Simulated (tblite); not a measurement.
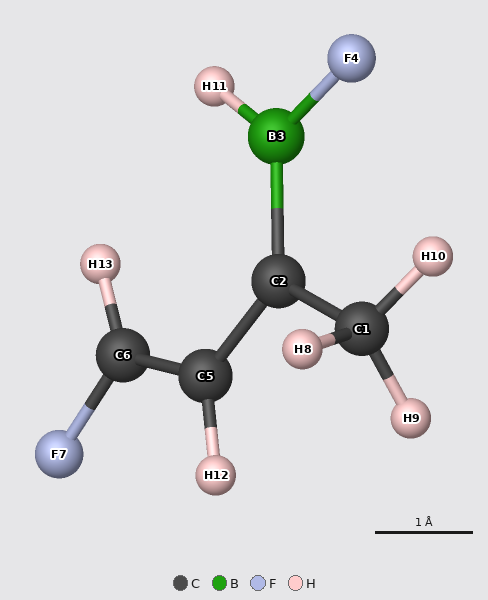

**Figure 1.** The structure (ball-and-stick view, seen at a tilt; atoms are numbered from 1 in the order of the input).

C$_{4}$H$_{6}$BF$_{2}$: frequency calculation

- system: C$_{4}$H$_{6}$BF$_{2}$, multiplicity 2
- method: GFN2-xTB harmonic vibrations, gas phase (tblite 0.8.0)

It belongs to a series of runs on one base structure; here: H removed from sp3 C.

Log:
```
mode    cm-1     km/mol
  1     -19.2      1.84
  2      96.9      1.39
  3     140.0      4.55
  4     153.8      4.01
  5     198.8      0.23
  6     233.4      0.67
  7     357.9     11.67
  8     398.0      1.11
  9     434.5      1.47
 10     585.5      7.60
 11     699.5     36.69
 12     714.4     62.44
 13     823.1     25.13
 14     937.5     21.39
 15     990.1     17.03
 16    1018.7      7.98
 17    1048.2     37.69
 18    1104.7    237.35
 19    1174.6    132.51
 20    1205.9    134.33
 21    1242.5     50.58
 22    1316.5     69.58
 23    1361.8    111.25
 24    1387.8     22.75
 25    1463.4     16.27
 26    1468.2     10.44
 27    1538.9    160.66
 28    2616.3    119.88
 29    2960.1     12.42
 30    3000.6     16.59
 31    3039.9     13.37
 32    3059.6      7.51
 33    3119.6     25.50
```

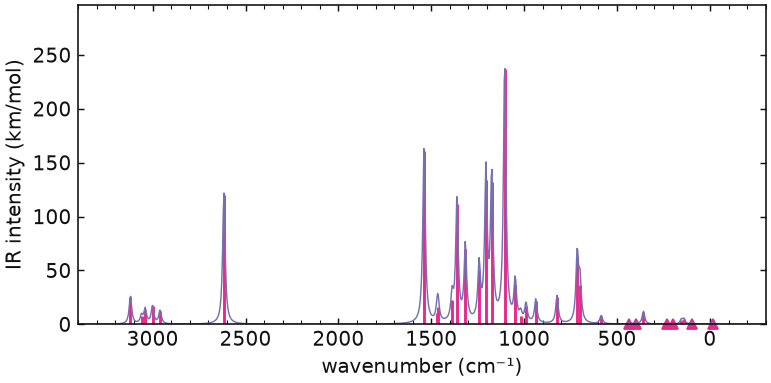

**Figure 2.** Harmonic infrared spectrum, unscaled: sticks (degenerate modes added up, dark ones marked on the axis) with a Lorentzian envelope of 16 cm⁻¹ full width, scaled to the tallest stick; imaginary modes are drawn at negative wavenumbers. 33 modes from 19i to 3120 cm⁻¹, 1 imaginary beyond 8i (19i cm⁻¹): not a clean minimum; so soft a mode can be a shallow saddle, an incomplete relaxation or noise of the force constants. The strongest line is at 1105 cm⁻¹ (237 km/mol).

This output came from the following input.

The input:
```
{"job": {"kind": "ir", "xc": "GFN2-xTB", "basis": "xTB"}, "charge": 0, "multiplicity": 2}
C     -1.565356    -0.806920     0.070353
C     -0.345770     0.058097     0.015776
B     -0.504520     1.582551    -0.041271
F     -1.736842     2.083543    -0.010662
C      0.888133    -0.621153     0.005269
C      2.112469    -0.049723    -0.053801
F      3.214338    -0.810242    -0.054148
H     -1.748084    -1.250282    -0.911665
H     -1.439934    -1.628838     0.775268
H     -2.442412    -0.225893     0.340303
H      0.362086     2.371101    -0.103213
H      0.868081    -1.704913     0.051657
H      2.333422     1.003159    -0.101595
```

The first line tells a small driver script what to run in tblite; the rest is the geometry in Å.

Run as:
```bash
OMP_NUM_THREADS=1 python <driver script> task.json out
```

Key numbers:

| quantity | value |
| --- | --- |
| outcome | converged |
| total energy | −606.7656 eV |
| zero-point energy | 57.0260 kcal/mol |
| hardware | 1 CPU thread, shared host |
| peak memory | 0.18 GiB |

Cost: the GFN2-xTB harmonic vibrations run behind this (13 atoms in its input) took 0.29 s of wall time on one thread of Arm Neoverse V1. The machine was shared with other jobs.
